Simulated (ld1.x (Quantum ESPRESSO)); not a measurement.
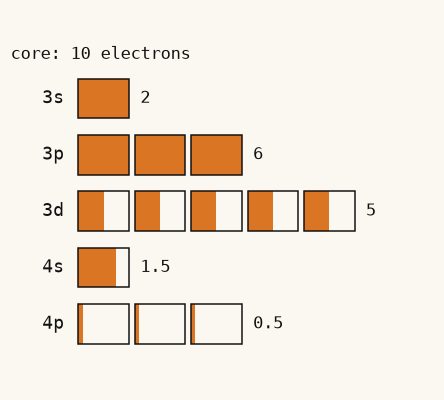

The valence shells of the reference configuration: a box for each of the 2l + 1 orbitals, shaded by the share of the shell that is filled, with the electron count at the right.

Run report: Mn, pseudopotential generation (part 1 of 2)

System: manganese (Mn, Z = 25), core [Ne], reference valence 3s2 3p6 3d5 4s1.5 4p0.5, valence charge 15.
Method: TM potential, PBE, fully relativistic, made with ld1.x (Quantum ESPRESSO) 7.5.

The input:
```
 &input
   title='Mn', zed=25., rel=2, dft='PBE', iswitch=3,
   config='[Ar] 3d5 4s1.5 4p0.5', rel_dist='average',
   nld=5, rlderiv=1.55, eminld=-8.0, emaxld=5.0, deld=0.04
 /
 &inputp
   pseudotype=2, tm=.true., lloc=0,
   nlcc=.true., rcore=1.20,
   file_pseudopw='Mn.UPF', file_wfcaegen='ae.wfc', file_wfcncgen='nc.wfc', file_beta='beta', file_chi='chi'
 /
3
3P  2  1   6.00   0.00  1.40  1.40  0.0
3D  3  2   5.00   0.00  1.20  1.20  0.0
3S  1  0   2.00   0.00  1.25  1.25  0.0
 &test
   configts(1)='3s2 3p6 3d5 4s1.5 4p0.5'
 /
```

Input of the test run:
```
 &input
   title='Mn', zed=25., rel=2, dft='PBE', iswitch=2,
   config='[Ar] 3d5 4s1.5 4p0.5', rel_dist='average'
 /
 &test
   file_pseudo='Mn.UPF', nconf=8,
   configts(1)='3s2 3p6 3d5 4s1.5 4p0.5',
   configts(2)='3s2 3p6 3d5 4s2 4p0',
   configts(3)='3s2 3p6 3d5 4s1 4p0',
   configts(4)='3s2 3p6 3d5 4s0 4p0',
   configts(5)='3s2 3p6 3d5 4s0 4p2',
   configts(6)='3s2 3p6 3d5 4s0 4p1',
   configts(7)='3s2 3p6 3d5.5 4s1.5 4p0',
   configts(8)='3s2 3p6 3d5 4s1.5 4p0'
 /
```

Launched with:
```bash
ld1.x < Mn.in > Mn.out
```

Log:
```
     Program LD1 v.7.5
     --------------------------- All-electron run ----------------------------

     Mn
     dirac relativistic calculation

     atomic number is 25.00
     dft =PBE   lsd =0 sic =0 latt =0  beta=0.20 tr2=1.0E-14
     Exchange-correlation= PBE
                           (   1   4   3   4   0   0   0)
     mesh =1187 r(mesh) = 100.09544 a.u. xmin = -7.00 dx = 0.01250
     1 Ry =  13.60569312 eV, c = 137.03599908

     n l j   nl                  e(Ry)          e(Ha)          e(eV)
     Spin orbit split results
     1 0 0.5 1S 1( 2.00)      -472.5296      -236.2648     -6429.0929
     2 0 0.5 2S 1( 2.00)       -54.7237       -27.3619      -744.5542
     2 1 0.5 2P 1( 2.00)       -46.8761       -23.4380      -637.7817
     2 1 1.5 2P 1( 4.00)       -46.1095       -23.0547      -627.3515
     3 0 0.5 3S 1( 2.00)        -6.3729        -3.1864       -86.7077
     3 1 0.5 3P 1( 2.00)        -4.1365        -2.0683       -56.2805
     3 1 1.5 3P 1( 4.00)        -4.0432        -2.0216       -55.0107
     3 2 1.5 3D 1( 2.00)        -0.5629        -0.2815        -7.6589
     3 2 2.5 3D 1( 3.00)        -0.5542        -0.2771        -7.5404
     4 0 0.5 4S 1( 1.50)        -0.4139        -0.2069        -5.6309
     4 1 0.5 4P 1( 0.17)        -0.1323        -0.0662        -1.8002
     4 1 1.5 4P 1( 0.33)        -0.1292        -0.0646        -1.7575
     Averaged results
     1 0     1S 1( 2.00)      -472.5296      -236.2648     -6429.0929
     2 0     2S 1( 2.00)       -54.7237       -27.3619      -744.5542
     2 1     2P 1( 6.00)       -46.3650       -23.1825      -630.8282
     3 0     3S 1( 2.00)        -6.3729        -3.1864       -86.7077
     3 1     3P 1( 6.00)        -4.0743        -2.0372       -55.4340
     3 2     3D 1( 5.00)        -0.5577        -0.2788        -7.5878
     4 0     4S 1( 1.50)        -0.4139        -0.2069        -5.6309
     4 1     4P 1( 0.50)        -0.1302        -0.0651        -1.7717

     final scf error:  8.0E-15 reached in  26 iterations

     Etot =   -2316.494853 Ry,   -1158.247426 Ha,  -31517.518088 eV

     Ekin =    2346.178530 Ry,    1173.089265 Ha,   31921.385090 eV
     Encl =   -5532.781729 Ry,   -2766.390864 Ha,  -75277.330315 eV
     Eh   =     973.966564 Ry,     486.983282 Ha,   13251.490187 eV
     Exc  =    -103.858219 Ry,     -51.929109 Ha,   -1413.063050 eV

     normalization and overlap integrals

     s(1S/1S) =  1.000000  <r> =   0.0609  <r2> =    0.0050  r(max) =   0.0400
     s(2S/2S) =  1.000000  <r> =   0.2792  <r2> =    0.0922  r(max) =   0.2331
     s(2P/2P) =  1.000000  <r> =   0.2451  <r2> =    0.0740  r(max) =   0.1861
     s(2P/2P) =  1.000000  <r> =   0.2480  <r2> =    0.0756  r(max) =   0.1885
     s(3S/3S) =  1.000000  <r> =   0.8515  <r2> =    0.8372  r(max) =   0.7361
     s(3P/3P) =  1.000000  <r> =   0.8982  <r2> =    0.9519  r(max) =   0.7454
     s(3P/3P) =  1.000000  <r> =   0.9072  <r2> =    0.9712  r(max) =   0.7547
     s(3D/3D) =  1.000000  <r> =   1.2099  <r2> =    1.9721  r(max) =   0.7642
     s(3D/3D) =  1.000000  <r> =   1.2164  <r2> =    1.9948  r(max) =   0.7642
     s(4S/4S) =  1.000000  <r> =   3.0508  <r2> =   10.8085  r(max) =   2.4747
     s(4P/4P) =  1.000000  <r> =   4.3699  <r2> =   22.8862  r(max) =   3.3405
     s(4P/4P) =  1.000000  <r> =   4.4195  <r2> =   23.4084  r(max) =   3.3405

     ------------------------ End of All-electron run ------------------------

     --------------------- Generating NC pseudopotential ---------------------

      Generating local pot.: lloc=0, matching radius rcloc =   1.2500

      Computing core charge for nlcc:
     Message from routine set_rho_core:
     d rho/ d r > 0

     Fully relativistic calculation: |psi|^2

     Wfc 3P LC norm =  0.99972323 SC norm =  0.00027612 missing  0.00000065

     Wfc 3P LC norm =  0.99972760 SC norm =  0.00026926 missing  0.00000314

     Wfc 3D LC norm =  0.99983430 SC norm =  0.00016557 missing  0.00000012

     Wfc 3D LC norm =  0.99983551 SC norm =  0.00015405 missing  0.00001044

      Wfc   3P  rcut= 1.393  Using Troullier-Martins method

      Wfc   3P  rcut= 1.393  Using Troullier-Martins method

      Wfc   3D  rcut= 1.199  Using Troullier-Martins method

      Wfc   3D  rcut= 1.199  Using Troullier-Martins method

     ------------------- End of pseudopotential generation -------------------

     --------------------------- All-electron run ----------------------------

     Mn
     dirac relativistic calculation

     atomic number is 25.00
     dft =PBE   lsd =0 sic =0 latt =0  beta=0.20 tr2=1.0E-14
     Exchange-correlation= PBE
                           (   1   4   3   4   0   0   0)
     mesh =1187 r(mesh) = 100.09544 a.u. xmin = -7.00 dx = 0.01250
     1 Ry =  13.60569312 eV, c = 137.03599908

     n l j   nl                  e(Ry)          e(Ha)          e(eV)
     Spin orbit split results
     1 0 0.5 1S 1( 2.00)      -472.5296      -236.2648     -6429.0929
     2 0 0.5 2S 1( 2.00)       -54.7237       -27.3619      -744.5542
     2 1 0.5 2P 1( 2.00)       -46.8761       -23.4380      -637.7817
     2 1 1.5 2P 1( 4.00)       -46.1095       -23.0547      -627.3515
     3 0 0.5 3S 1( 2.00)        -6.3729        -3.1864       -86.7077
     3 1 0.5 3P 1( 2.00)        -4.1365        -2.0683       -56.2805
     3 1 1.5 3P 1( 4.00)        -4.0432        -2.0216       -55.0107
     3 2 1.5 3D 1( 2.00)        -0.5629        -0.2815        -7.6589
     3 2 2.5 3D 1( 3.00)        -0.5542        -0.2771        -7.5404
     4 0 0.5 4S 1( 1.50)        -0.4139        -0.2069        -5.6309
     4 1 0.5 4P 1( 0.17)        -0.1323        -0.0662        -1.8002
     4 1 1.5 4P 1( 0.33)        -0.1292        -0.0646        -1.7575
     Averaged results
     1 0     1S 1( 2.00)      -472.5296      -236.2648     -6429.0929
     2 0     2S 1( 2.00)       -54.7237       -27.3619      -744.5542
     2 1     2P 1( 6.00)       -46.3650       -23.1825      -630.8282
     3 0     3S 1( 2.00)        -6.3729        -3.1864       -86.7077
     3 1     3P 1( 6.00)        -4.0743        -2.0372       -55.4340
     3 2     3D 1( 5.00)        -0.5577        -0.2788        -7.5878
     4 0     4S 1( 1.50)        -0.4139        -0.2069        -5.6309
     4 1     4P 1( 0.50)        -0.1302        -0.0651        -1.7717

     final scf error:  8.0E-15 reached in  26 iterations

     Etot =   -2316.494853 Ry,   -1158.247426 Ha,  -31517.518088 eV

     Ekin =    2346.178530 Ry,    1173.089265 Ha,   31921.385090 eV
     Encl =   -5532.781729 Ry,   -2766.390864 Ha,  -75277.330315 eV
     Eh   =     973.966564 Ry,     486.983282 Ha,   13251.490187 eV
     Exc  =    -103.858219 Ry,     -51.929109 Ha,   -1413.063050 eV

     normalization and overlap integrals

     s(1S/1S) =  1.000000  <r> =   0.0609  <r2> =    0.0050  r(max) =   0.0400
     s(2S/2S) =  1.000000  <r> =   0.2792  <r2> =    0.0922  r(max) =   0.2331
     s(2P/2P) =  1.000000  <r> =   0.2451  <r2> =    0.0740  r(max) =   0.1861
     s(2P/2P) =  1.000000  <r> =   0.2480  <r2> =    0.0756  r(max) =   0.1885
     s(3S/3S) =  1.000000  <r> =   0.8515  <r2> =    0.8372  r(max) =   0.7361
     s(3P/3P) =  1.000000  <r> =   0.8982  <r2> =    0.9519  r(max) =   0.7454
     s(3P/3P) =  1.000000  <r> =   0.9072  <r2> =    0.9712  r(max) =   0.7547
     s(3D/3D) =  1.000000  <r> =   1.2099  <r2> =    1.9721  r(max) =   0.7642
     s(3D/3D) =  1.000000  <r> =   1.2164  <r2> =    1.9948  r(max) =   0.7642
     s(4S/4S) =  1.000000  <r> =   3.0508  <r2> =   10.8085  r(max) =   2.4747
     s(4P/4P) =  1.000000  <r> =   4.3699  <r2> =   22.8862  r(max) =   3.3405
     s(4P/4P) =  1.000000  <r> =   4.4195  <r2> =   23.4084  r(max) =   3.3405

     ------------------------ End of All-electron run ------------------------

     Computing logarithmic derivative in   1.54867
     Computing logarithmic derivative in   1.54867
     Computing the partial wave expansion
       no projector for channel:   0
     R is outside the sphere for l=    1 j= 0.50
     R is outside the sphere for l=    1 j= 1.50
     R is outside the sphere for l=    2 j= 1.50
     R is outside the sphere for l=    2 j= 2.50

     ---------------------- Testing the pseudopotential ----------------------

     Mn
     dirac relativistic calculation

     atomic number is 25.00   valence charge is 15.00
     dft =PBE   lsd =0 sic =0 latt =0  beta=0.20 tr2=1.0E-14
     mesh =1187 r(mesh) = 100.09544 xmin = -7.00 dx = 0.01250

     n l  j  nl             e AE (Ry)       e PS (Ry)    De AE-PS (Ry)
     1 0 0.5 3S   1( 2.00)       -6.37290       -6.37290        0.00000
     2 1 0.5 3P   1( 2.00)       -4.13654       -4.13654        0.00000
     2 1 1.5 3P   1( 4.00)       -4.04321       -4.04322        0.00001
     3 2 1.5 3D   1( 2.00)       -0.56292       -0.56288       -0.00004
     3 2 2.5 3D   1( 3.00)       -0.55421       -0.55423        0.00003
     2 0 0.5 4S   1( 1.50)       -0.41387       -0.45252        0.03865  !
     3 1 0.5 4P   1( 0.17)       -0.13231       -0.13748        0.00517  !
     3 1 1.5 4P   1( 0.33)       -0.12917       -0.13414        0.00497

     eps = 9.9E-15  iter = 22

     Etot =   -2316.494853 Ry,   -1158.247426 Ha,  -31517.518088 eV
     Etotps =  -287.122008 Ry,    -143.561004 Ha,   -3906.493932 eV

     Ekin =     104.230011 Ry,      52.115005 Ha,    1418.121538 eV
     Encl =    -427.549688 Ry,    -213.774844 Ha,   -5817.109844 eV
     Ehrt =     174.745987 Ry,      87.372994 Ha,    2377.540280 eV
     Ecxc =    -102.842666 Ry,     -51.421333 Ha,   -1399.245752 eV
     (Ecc =     -77.658534 Ry,     -38.829267 Ha,   -1056.598183 eV)
     Epseu=     -35.705653 Ry,     -17.852826 Ha,    -485.800154 eV

     ---------------------- End of pseudopotential test ----------------------
```

Output of the test run (extracts):
```
     ---------------------- Testing the pseudopotential ----------------------

     Mn
     dirac relativistic calculation

     atomic number is 25.00   valence charge is 15.00
     dft =PBE   lsd =0 sic =0 latt =0  beta=0.20 tr2=1.0E-14
     mesh =1187 r(mesh) = 100.09544 xmin = -7.00 dx = 0.01250

     n l  j  nl             e AE (Ry)       e PS (Ry)    De AE-PS (Ry)
     1 0 0.5 3S   1( 2.00)       -6.37290       -6.37290        0.00000
     2 1 0.5 3P   1( 2.00)       -4.13654       -4.13654        0.00000
     2 1 1.5 3P   1( 4.00)       -4.04321       -4.04322        0.00001
     3 2 1.5 3D   1( 2.00)       -0.56292       -0.56288       -0.00004
     3 2 2.5 3D   1( 3.00)       -0.55421       -0.55423        0.00003
     2 0 0.5 4S   1( 1.50)       -0.41387       -0.45252        0.03865  !
     3 1 0.5 4P   1( 0.17)       -0.13231       -0.13748        0.00517  !
     3 1 1.5 4P   1( 0.33)       -0.12917       -0.13414        0.00497

     eps = 4.7E-15  iter = 23

     Etot =   -2316.494853 Ry,   -1158.247426 Ha,  -31517.518088 eV
     Etotps =  -287.122007 Ry,    -143.561004 Ha,   -3906.493921 eV

     Ekin =     104.230012 Ry,      52.115006 Ha,    1418.121556 eV
     Encl =    -427.549688 Ry,    -213.774844 Ha,   -5817.109848 eV
     Ehrt =     174.745988 Ry,      87.372994 Ha,    2377.540281 eV
     Ecxc =    -102.842666 Ry,     -51.421333 Ha,   -1399.245752 eV
     (Ecc =     -77.658534 Ry,     -38.829267 Ha,   -1056.598183 eV)
     Epseu=     -35.705653 Ry,     -17.852827 Ha,    -485.800158 eV

     ---------------------- End of pseudopotential test ----------------------

     ---------------------- Testing the pseudopotential ----------------------

     Mn
     dirac relativistic calculation

     atomic number is 25.00   valence charge is 15.00
     dft =PBE   lsd =0 sic =0 latt =0  beta=0.20 tr2=1.0E-14
     mesh =1187 r(mesh) = 100.09544 xmin = -7.00 dx = 0.01250

     n l  j  nl             e AE (Ry)       e PS (Ry)    De AE-PS (Ry)
     1 0 0.5 3S   1( 2.00)       -6.31066       -6.30345       -0.00721  !
     2 1 0.5 3P   1( 2.00)       -4.07416       -4.06741       -0.00675  !
     2 1 1.5 3P   1( 4.00)       -3.98079       -3.97409       -0.00669  !
     3 2 1.5 3D   1( 2.00)       -0.50290       -0.49676       -0.00613  !
     3 2 2.5 3D   1( 3.00)       -0.49423       -0.48818       -0.00605  !
     2 0 0.5 4S   1( 2.00)       -0.37531       -0.40907        0.03375  !
     3 1 0.5 4P   1( 0.00)       -0.10266       -0.10796        0.00530  !
     3 1 1.5 4P   1( 0.00)       -0.09977       -0.10502        0.00525  !

     eps = 8.4E-15  iter = 21

     Etot =   -2316.634342 Ry,   -1158.317171 Ha,  -31519.415932 eV
     Etotps =  -287.277181 Ry,    -143.638590 Ha,   -3908.605163 eV
     dEtot_ae =      -0.139489 Ry
     dEtot_ps =      -0.155173 Ry,   Delta E=       0.015684 Ry

     Ekin =     103.910984 Ry,      51.955492 Ha,    1413.780957 eV
     Encl =    -428.513418 Ry,    -214.256709 Ha,   -5830.222059 eV
     Ehrt =     175.725685 Ry,      87.862842 Ha,    2390.869739 eV
     Ecxc =    -102.914187 Ry,     -51.457093 Ha,   -1400.218842 eV
     (Ecc =     -77.658534 Ry,     -38.829267 Ha,   -1056.598183 eV)
     Epseu=     -35.486245 Ry,     -17.743122 Ha,    -482.814959 eV

     ---------------------- End of pseudopotential test ----------------------

     ---------------------- Testing the pseudopotential ----------------------

     Mn
     dirac relativistic calculation

     atomic number is 25.00   valence charge is 15.00
     dft =PBE   lsd =0 sic =0 latt =0  beta=0.20 tr2=1.0E-14
     mesh =1187 r(mesh) = 100.09544 xmin = -7.00 dx = 0.01250

     n l  j  nl             e AE (Ry)       e PS (Ry)    De AE-PS (Ry)
     1 0 0.5 3S   1( 2.00)       -6.91506       -6.94602        0.03096  !
     2 1 0.5 3P   1( 2.00)       -4.67940       -4.70965        0.03025  !
     2 1 1.5 3P   1( 4.00)       -4.58620       -4.61638        0.03018  !
     3 2 1.5 3D   1( 2.00)       -1.10100       -1.13031        0.02932  !
     3 2 2.5 3D   1( 3.00)       -1.09216       -1.12153        0.02937  !
     2 0 0.5 4S   1( 1.00)       -0.87291       -0.95154        0.07863  !
     3 1 0.5 4P   1( 0.00)       -0.53219       -0.57352        0.04133  !
     3 1 1.5 4P   1( 0.00)       -0.52692       -0.56804        0.04112  !

     eps = 7.4E-15  iter = 19

     Etot =   -2316.015773 Ry,   -1158.007886 Ha,  -31510.999874 eV
     Etotps =  -286.603414 Ry,    -143.301707 Ha,   -3899.438097 eV
     dEtot_ae =       0.479080 Ry
     dEtot_ps =       0.518593 Ry,   Delta E=      -0.039514 Ry

     Ekin =     104.415801 Ry,      52.207900 Ha,    1420.649345 eV
     Encl =    -419.122522 Ry,    -209.561261 Ha,   -5702.452414 eV
     Ehrt =     166.542761 Ry,      83.271381 Ha,    2265.929699 eV
     Ecxc =    -102.426480 Ry,     -51.213240 Ha,   -1393.583252 eV
     (Ecc =     -77.658534 Ry,     -38.829267 Ha,   -1056.598183 eV)
     Epseu=     -36.012974 Ry,     -18.006487 Ha,    -489.981476 eV

     ---------------------- End of pseudopotential test ----------------------

     ---------------------- Testing the pseudopotential ----------------------

     Mn
     dirac relativistic calculation

     atomic number is 25.00   valence charge is 15.00
     dft =PBE   lsd =0 sic =0 latt =0  beta=0.20 tr2=1.0E-14
     mesh =1187 r(mesh) = 100.09544 xmin = -7.00 dx = 0.01250

     n l  j  nl             e AE (Ry)       e PS (Ry)    De AE-PS (Ry)
     1 0 0.5 3S   1( 2.00)       -7.62052       -7.69459        0.07407  !
     2 1 0.5 3P   1( 2.00)       -5.38486       -5.45644        0.07158  !
     2 1 1.5 3P   1( 4.00)       -5.29174       -5.36307        0.07133  !
     3 2 1.5 3D   1( 2.00)       -1.79275       -1.86201        0.06926  !
     3 2 2.5 3D   1( 3.00)       -1.78368       -1.85294        0.06927  !
     2 0 0.5 4S   1( 0.00)       -1.42849       -1.56012        0.13163  !
     3 1 0.5 4P   1( 0.00)       -1.02628       -1.11818        0.09190  !
     3 1 1.5 4P   1( 0.00)       -1.01851       -1.11043        0.09192  !

     eps = 7.5E-15  iter = 18

     Etot =   -2314.869273 Ry,   -1157.434636 Ha,  -31495.400945 eV
     Etotps =  -285.352226 Ry,    -142.676113 Ha,   -3882.414820 eV
     dEtot_ae =       1.625580 Ry
     dEtot_ps =       1.769781 Ry,   Delta E=      -0.144201 Ry

     Ekin =     104.944250 Ry,      52.472125 Ha,    1427.839262 eV
     Encl =    -408.190760 Ry,    -204.095380 Ha,   -5553.718211 eV
     Ehrt =     156.542123 Ry,      78.271061 Ha,    2129.864085 eV
     Ecxc =    -101.878135 Ry,     -50.939068 Ha,   -1386.122644 eV
     (Ecc =     -77.658534 Ry,     -38.829267 Ha,   -1056.598183 eV)
     Epseu=     -36.769704 Ry,     -18.384852 Ha,    -500.277312 eV

     ---------------------- End of pseudopotential test ----------------------

     ---------------------- Testing the pseudopotential ----------------------

     Mn
     dirac relativistic calculation

     atomic number is 25.00   valence charge is 15.00
     dft =PBE   lsd =0 sic =0 latt =0  beta=0.20 tr2=1.0E-14
     mesh =1187 r(mesh) = 100.09544 xmin = -7.00 dx = 0.01250

     n l  j  nl             e AE (Ry)       e PS (Ry)    De AE-PS (Ry)
     1 0 0.5 3S   1( 2.00)       -6.53558       -6.55539        0.01981  !
     2 1 0.5 3P   1( 2.00)       -4.29937       -4.31745        0.01808  !
     2 1 1.5 3P   1( 4.00)       -4.20614       -4.22406        0.01792  !
     3 2 1.5 3D   1( 2.00)       -0.71793       -0.73361        0.01568  !
     3 2 2.5 3D   1( 3.00)       -0.70908       -0.72477        0.01570  !
     2 0 0.5 4S   1( 0.00)       -0.50646       -0.55634        0.04988  !
     3 1 0.5 4P   1( 0.67)       -0.20306       -0.20863        0.00557  !
     3 1 1.5 4P   1( 1.33)       -0.19920       -0.20432        0.00512  !

     eps = 2.7E-15  iter = 20

     Etot =   -2316.051580 Ry,   -1158.025790 Ha,  -31511.487050 eV
     Etotps =  -286.619872 Ry,    -143.309936 Ha,   -3899.662020 eV
     dEtot_ae =       0.443273 Ry
     dEtot_ps =       0.502136 Ry,   Delta E=      -0.058862 Ry

     Ekin =     105.286367 Ry,      52.643184 Ha,    1432.494005 eV
     Encl =    -425.050338 Ry,    -212.525169 Ha,   -5783.104462 eV
     Ehrt =     172.250753 Ry,      86.125376 Ha,    2343.590879 eV
     Ecxc =    -102.668049 Ry,     -51.334025 Ha,   -1396.869969 eV
     (Ecc =     -77.658534 Ry,     -38.829267 Ha,   -1056.598183 eV)
     Epseu=     -36.438605 Ry,     -18.219302 Ha,    -495.772473 eV

     ---------------------- End of pseudopotential test ----------------------
```

(Continued in part 2.) Outcome of the run: generated; the Bessel test doesn't meet the 4s level; the pseudo-atom misses its reference levels by up to 0.53 eV (4s, which has no pseudo-wave of its own).

The calculation behind this took 2 s (wall time) on one thread (processor not recorded).
